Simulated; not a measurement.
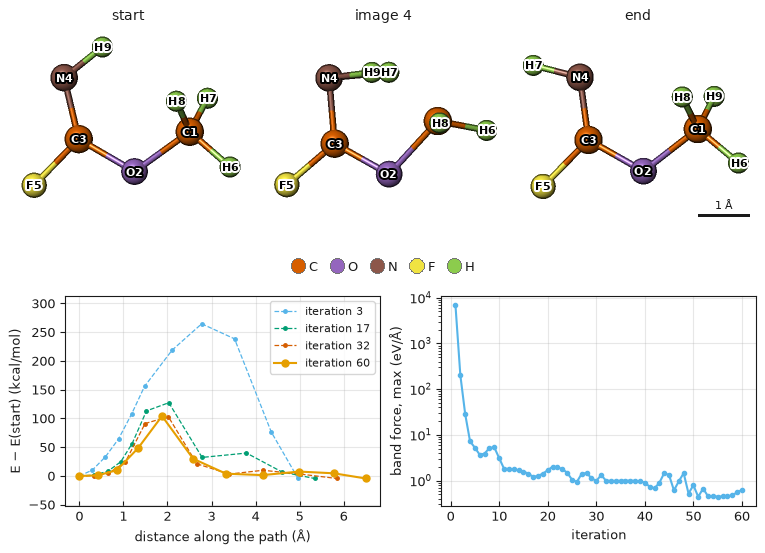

NEB run on C2H4FNO. Images are numbered from 0 (start) to 10 (end). The plot follows the band through its iterations. The picture is a ball-and-stick view, seen at a tilt.

Theory: RKS B3LYP-D4/def2-SVP. Run with 9 movable images; climbing image; force threshold 0.03 eV/Å; iteration limit 60; optimiser FIRE; starting path through a guess of the saddle point.

> Did the band converge, and can the barrier be trusted?

The result isn't final. The band hadn't converged when the run stopped after 60 iterations. The largest component of the band force went from 6800 to 0.62 eV/Å. The barrier read from it is provisional: over the last two iterations the highest image moved from 105.4 kcal/mol to 104.3 kcal/mol. The first iteration put the highest image at 13034.1 kcal/mol. Forward barrier 104.3 kcal/mol, backward barrier 108.6 kcal/mol, with image 4 at the top; the reaction energy is −4.3 kcal/mol.

The run took 14 min on 2 threads of Intel(R) Xeon(R) Platinum 8488C (Sapphire Rapids), on a shared host, peak memory 0.27 GiB.
